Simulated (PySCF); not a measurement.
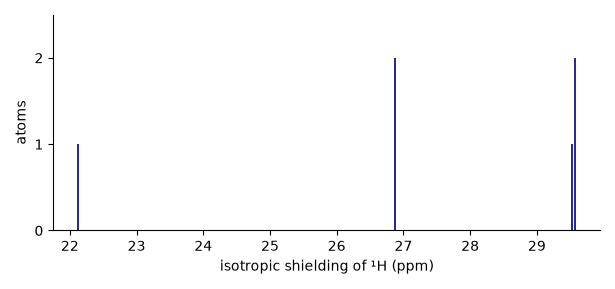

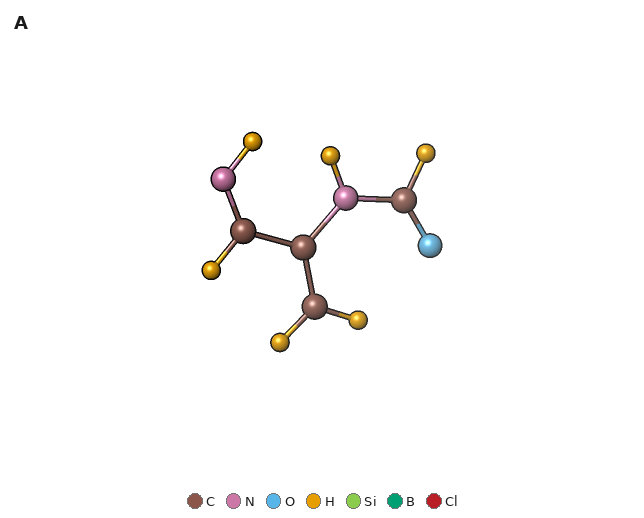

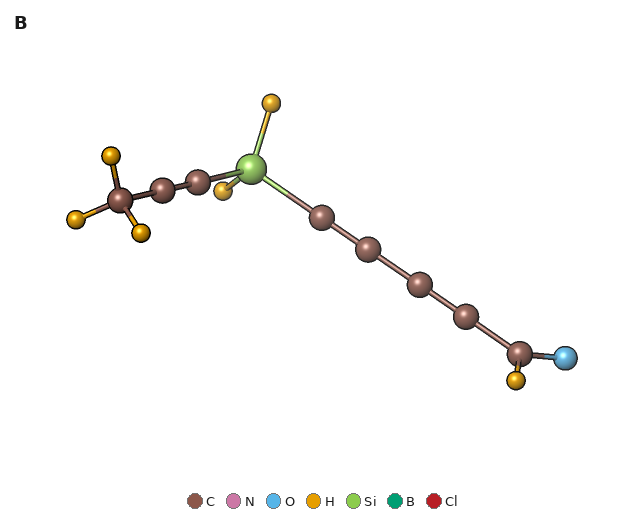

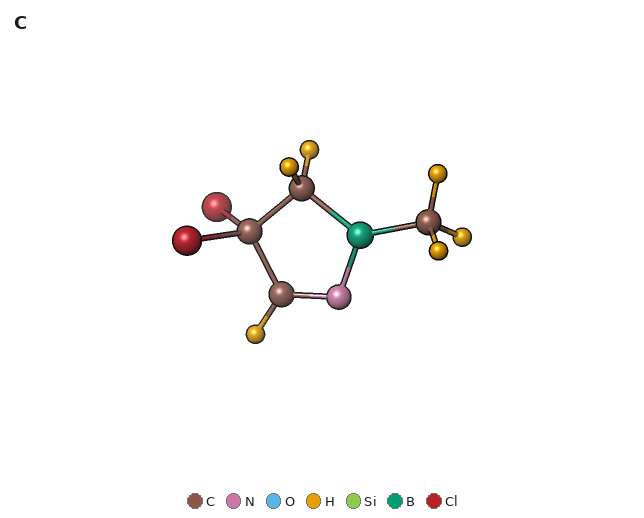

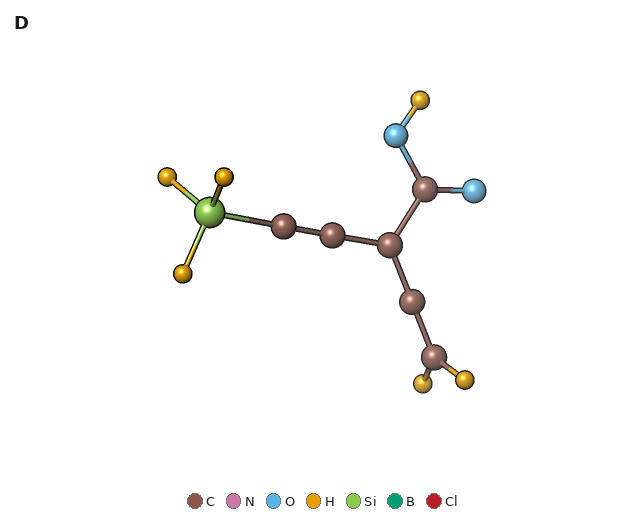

The sticks are computed shieldings of one of the molecules, for one fixed geometry (GFN2-xTB) with near-equal lines merged to their mean. Low shielding means a high chemical shift. Method: GIAO PBE0/pcSseg-1 NMR shielding, non-relativistic, gas phase (PySCF 2.14.0).

Which molecule gives this pattern?

B, `CC#C[SiH2]C#CC#CC=O`. Its 6 H atoms give lines at 22.12, 26.87 (2 atoms), 29.53, 29.58 (2 atoms) ppm.

The geometry is semi-empirical. Around B, Si such bond lengths and angles can be off by a tenth of an ångström or more and by several degrees, and values that hang on the shape move with them.

Time and hardware: 4 timed runs behind this (PBE0/pcSseg-1 NMR shielding; inputs of 13 to 16 atoms) needed 30 to 87 s of wall time each, on one thread of Arm Neoverse N1. The hosts were shared, so the times are rough.
